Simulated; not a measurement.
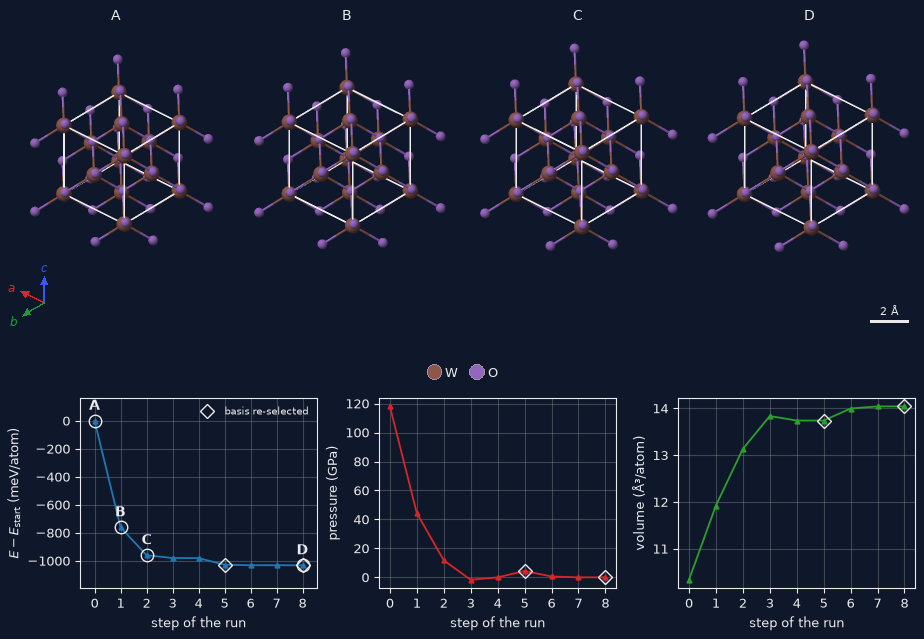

Frames of a relaxation of a crystal of WO (built on the zinc blende type) (coarse preliminary run), marked on the history of the run. The picture is a ball-and-stick view of the conventional cell (4 times the calculation's cell), seen from a free direction. Lengths and directions refer to the drawn axes.

Level of theory: DFT PBE+U, scalar-relativistic, plane waves, PAW.

The input:
```yaml
crystal:
  lattice:
    - [0.0, 2.1784500668, 2.1784500668]
    - [2.1784500668, 0.0, 2.1784500668]
    - [2.1784500668, 2.1784500668, 0.0]
  atoms:
    - { symbol: W, position: [0.0, 0.0, 0.0], spin: 0.86 }
    - { symbol: O, position: [0.25, 0.25, 0.25], spin: 0.13 }
basis:
  ecutwfc: 420
kpoints:
  mp_grid: { grid: [8, 8, 8] }
hamiltonian:
  xc: pbe
  hubbard: { sites: [{ species: W, l: d, u_eff: 6.2 }] }
scf:
  occupations: { method: gaussian, width: 0.1 }
output:
  forces: true
  stress: true
  eigenvalues: true
  populations: true
magnetization:
  spin_polarized: true
relax:
  adjacent_minimum: "off"
  f_tol: 0.05
  max_steps: 80
  cell: { stress_tol: 0.5 }
```

Command:
```bash
dft run input.yaml --threads 1 --pin off --max-ram 2560MiB --backend cpu --events-out ev --progress --plain --runs-dir out
```

What happens along the run?

Over 6 accepted moves (8 points after the start) the energy falls by 1032 meV per atom. All forces vanish by symmetry, so only the cell relaxes. The pressure goes from 118.05 to 0.05 GPa. The SCF was repeated twice at an unchanged geometry on a basis and grid sized afresh for the cell, which shifted the energy by 47.7 meV per atom at most. The atoms keep their places relative to the cell (all moves are under 0.005 Å). The volume changes by +35.8 %, with a = b = c 4.357 → 4.825 Å (+10.7 %). Near-neighbour distances that change, for instance: W1–W1 3.081 → 3.412 Å, W1–O2 1.887 → 2.089 Å. The space group stays F-43m (No. 216). Cost: 75 s on 1 thread of Intel(R) Xeon(R) Processor @ 2.50GHz (Skylake/Cascade Lake), on a shared host, peak memory 0.36 GiB. Energy changes below include the shifts from bases selected anew. From step 0 to 1: volume +15.3 %, energy −761 meV per atom. From step 1 to 2: volume +10.1 %, energy −199 meV per atom. From step 2 to 8: volume +6.9 %, energy −71.9 meV per atom.

```
step  E − E(0), meV/atom  pressure, GPa  volume, Å³/atom                      note
   0                0.00         118.05           10.338                          
   1             -760.57          44.33           11.925                          
   2             -960.01          11.80           13.134                          
   3             -979.34          -1.66           13.837                          
   4             -980.08           0.00           13.741                          
   5            -1027.81           4.44           13.741  same geometry, new basis
   6            -1031.04           0.65           13.998                          
   7            -1030.98           0.02           14.043                          
   8            -1031.89           0.05           14.043  same geometry, new basis
```
